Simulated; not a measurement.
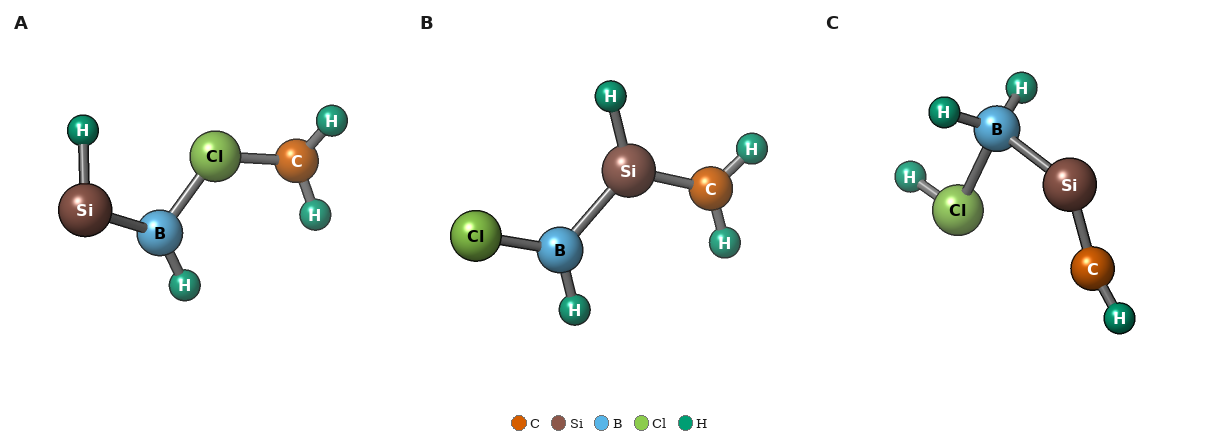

3 stationary structures of one formula. Geometries: PBE0-D4/def2-TZVP. Electronic energies: RHF-CCSD(T) (frozen core)/def2-TZVPP, without zero-point energy. No frequency run is at hand to confirm each as a minimum. Each is one conformer, not always the lowest.

Question: Which is lowest in energy, and by how much?

Answer: B is lowest (Cs); C lies 3.484 eV above it (Cs), A lies 4.970 eV above it (C1).

Time and hardware: 3 timed runs behind this (CCSD(T)/def2-TZVPP; inputs of 8 atoms) needed 69 s to 1.9 min of wall time each, on 2 threads of Arm Neoverse V2. The hosts were shared, so the times are rough. The program was a development build.
